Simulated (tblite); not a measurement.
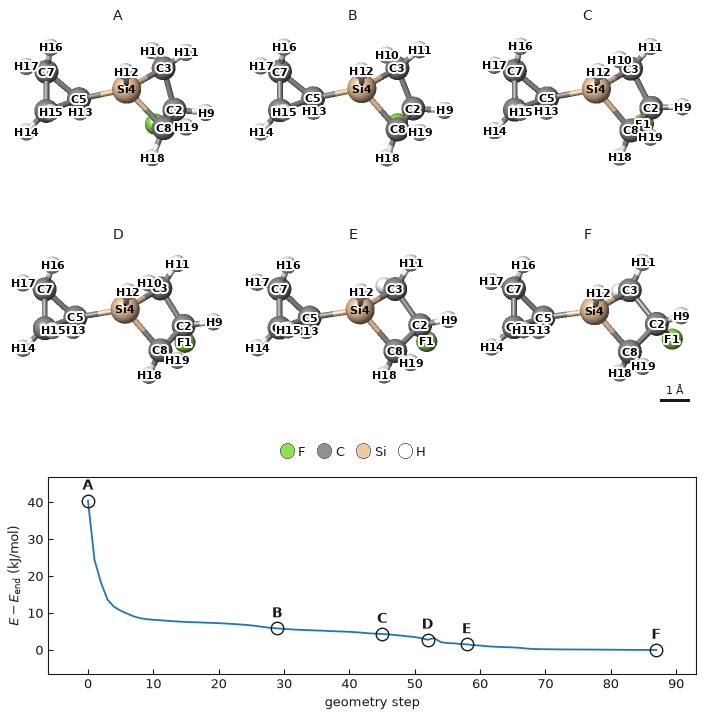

Frames of a relaxation of C₆H₁₁FSi, marked on the history of the run. A ball-and-stick model, seen at a tilt.

Theory: GFN2-xTB geometry optimisation, gas phase in tblite. 

Question: What happens along the run?

Answer: Over 87 geometry steps the energy falls by 40.5 kJ/mol. The atom that moves furthest after the best rigid fit is F1 (1.67 Å). Largest moves by element: F 1.67 Å, H 1.33 Å, C 0.61 Å, Si 0.21 Å. Among the contacts that change: C2–C8 1.574 → 1.531 Å, C3–Si4 1.877 → 1.912 Å, F1–C2 1.351 → 1.381 Å, Si4–C5 1.849 → 1.874 Å. Bond angles that change, for instance: Si4–C3–H11 113.5° → 120.5°, Si4–C8–H19 113.5° → 120.5°, C3–C2–C8 95.1° → 100.8°. Among other motions, torsion angles change about C2–C8 by about 45°, C2–C3 by about 45°, C3–Si4 by about 40°. From step 0 to 29: F1 moves most (0.25 Å), energy −34.6 kJ/mol. From step 29 to 45: F1 moves most (0.38 Å), energy −1.50 kJ/mol. From step 45 to 52: F1 moves most (0.40 Å), energy −1.56 kJ/mol. From step 52 to 58: F1 moves most (0.24 Å), energy −1.25 kJ/mol. From step 58 to 87: F1 moves most (0.40 Å), energy −1.52 kJ/mol.

The GFN2-xTB geometry optimisation behind this (19 atoms in its input) took 0.53 s on one thread of Arm Neoverse V2, with a peak memory of 0.18 GiB. The host was shared, so the time is rough.
